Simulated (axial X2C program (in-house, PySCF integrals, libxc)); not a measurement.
**AtLi⁺: relativistic diatomic calculation**

AtLi⁺, single determinant with Ω = 3/2. The distance is the PBE0 minimum at charge 1. Computed at this level: expectation values, HF and Kohn-Sham, two-component X2C with atomic mean-field Coulomb and Gaunt terms, At dyall-cv3z, Li dyall-cv3z (cores contracted) (axial X2C program (in-house, PySCF integrals, libxc)).

### The input
```
{"zs": [85, 3], "q": 1, "bas": ["dyall-cv3z", "dyall-cv3z"], "r0": 2.8, "levels": ["PBE0", "HF", "r2SCAN", "PBE", "BHandHLYP"], "nst": 3}
```

The line is the task of a batch: nuclear charges, charge, bases, the levels to run, a first guess of the distance and further settings. This report covers the levels named above. The log is that of the reference distance.

Launched within a batch (the task file carries these settings):
```bash
python <driver script> task.json out
```

### The program's output
```
two-component X2C + atomic mean field  PBE0
basis functions 189  fitting functions 1005  grid points 5086
iter        total energy     max residual
   1     -22891.991989045     2.65e+00
   2     -22892.012191042     5.80e-04
   3     -22892.012196064     2.31e-04
   4     -22892.012196949     1.33e-04
   5     -22892.012197120     1.82e-05
   6     -22892.012197130     2.08e-06
   7     -22892.012197130     9.18e-07
converged
one-electron -31294.39610046  Coulomb 8800.29291211  exact exchange -104.11119725  xc functional -318.69511494  nuclear repulsion 47.86810528  atomic mean-field constant -22.97080187
```

### Expectation values by level of theory

| quantity | PBE0 | HF | r2SCAN | PBE | BHandHLYP |
| --- | --- | --- | --- | --- | --- |
| effective field for an electron dipole moment (GV/cm) | 3.80 | 6.81 | 3.86 | 3.27 | 3.64 |
| field gradient at the first nucleus (a.u.) | −6.26 | −7.28 | −6.62 | −5.93 | −6.63 |
| field gradient at the second nucleus (a.u.) | −0.0146 | −0.0120 | −0.0135 | −0.0153 | −0.0139 |
| A∥/gI, first nucleus (MHz) | 850 | 416 | 819 | 989 | 790 |
| A∥/gI, second nucleus (MHz) | 0.0824 | −0.159 | −0.197 | 0.122 | 0.000793 |

Each column comes from one determinant, in a basis with contracted cores. The levels disagree widely: the effective field runs from 3.27 to 6.81 GV/cm and A∥/gI at the first nucleus runs from 416 to 989 MHz. They may not all have settled in the same state, and these values aren't reliable properties of the molecule.

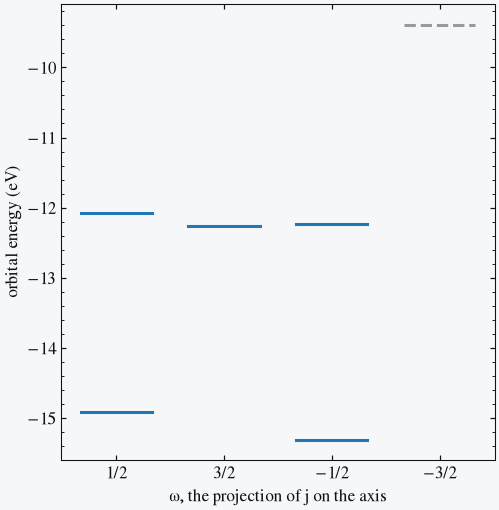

Fig. 1: Orbital energies (PBE0) near the frontier at 2.82 Å, filled (solid) and empty (dashed). The highest filled spinor (1/2; 87 % At p, 6 % Li p) lies at −12.08 eV, the lowest empty one (−3/2; 93 % At p, 4 % Li p) at −9.39 eV.

### Summary

- outcome: converged; the levels of theory disagree widely
- hardware: 1 thread of Arm Neoverse N1, 54 GiB of memory available, shared host
- wall time: 6 s
- peak memory: 0.35 GiB
